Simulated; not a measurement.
# Single-point calculation of GeBH5

The run: single-point calculation of GeBH5. Method and program: PBE/def2-TZVPP, RKS.

The geometry was optimised with PBE0/def2-SVP.

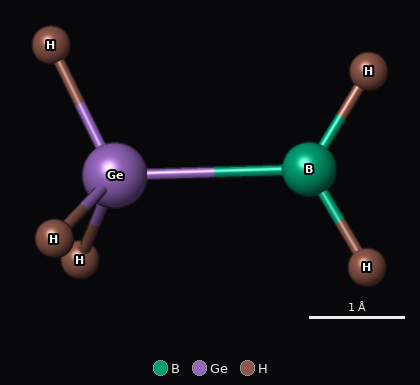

The structure as given in the input (ball-and-stick view, seen at a tilt). Sticks mark near contacts. Bond lengths as drawn: B–Ge 2.06 Å, B–H 1.21 Å and Ge–H 1.54 Å.

The input
```yaml
crystal:
  periodic: [false, false, false]
  atoms:
    - symbol: B
      position_ang: [0.007325, -1.219940, 0.268447]
    - symbol: Ge
      position_ang: [0.048640, 0.788793, -0.184098]
    - symbol: H
      position_ang: [-1.055238, -1.793096, 0.313878]
    - symbol: H
      position_ang: [1.008853, -1.856376, 0.490856]
    - symbol: H
      position_ang: [-0.602122, 1.024351, -1.565313]
    - symbol: H
      position_ang: [-0.801256, 1.571623, 0.841264]
    - symbol: H
      position_ang: [1.455099, 1.416646, -0.210734]
basis:
  gaussian:
    orbitals: def2-TZVPP
hamiltonian:
  xc: {name: PBE}
```

Machine: 1 thread of Arm Neoverse V2, 24 GiB of memory available, shared host.

Launched with:
```bash
dft run input.yaml --threads 1 --pin off --max-ram 3480MiB --events-out events.jsonl --progress --plain --runs-dir runs
```

Log
```
Functional definition: PBE
  name "PBE"
  parameter kappa = 0.804
  parameter beta = 0.06672455060314922
  exchange = pbe_x(kappa = kappa, mu = beta*pi^2/3)
  correlation = pbe_c(beta = beta)
822 factors; their error is unknown
mean field evaluation 1: about -57262.6087 eV, gradient 3.1e1 eV
mean field evaluation 2: about -57262.6789 eV, gradient 3.5e1 eV
mean field evaluation 4: about -57264.6753 eV, gradient 7.9e-1 eV
mean field evaluation 8: about -57264.6585 eV, gradient 3.0e-1 eV
mean field evaluation 16: about -57264.6586 eV, gradient 1.1e-5 eV
mean field -57264.65859579 eV, -2104.4373880155 hartree, gradient 1.1e-5 eV, S^2 0.000000; 0 other end points of the search recorded, 0 dependent functions left out
reference -57264.65863646 eV, -2104.4373895101 hartree; 21, 21 occupied and 128, 128 virtual orbitals, 822 factors
Total energy: -57264.65863646 eV, -2104.4373895101 hartree
```

Summary

| quantity | value |
| --- | --- |
| outcome | converged |
| total energy | −2104.437390 hartree |
| basis functions | 149 |
| SCF solution under orbital rotations | stable |
| wall time | 1.8 s |
| peak memory | 0.14 GiB |
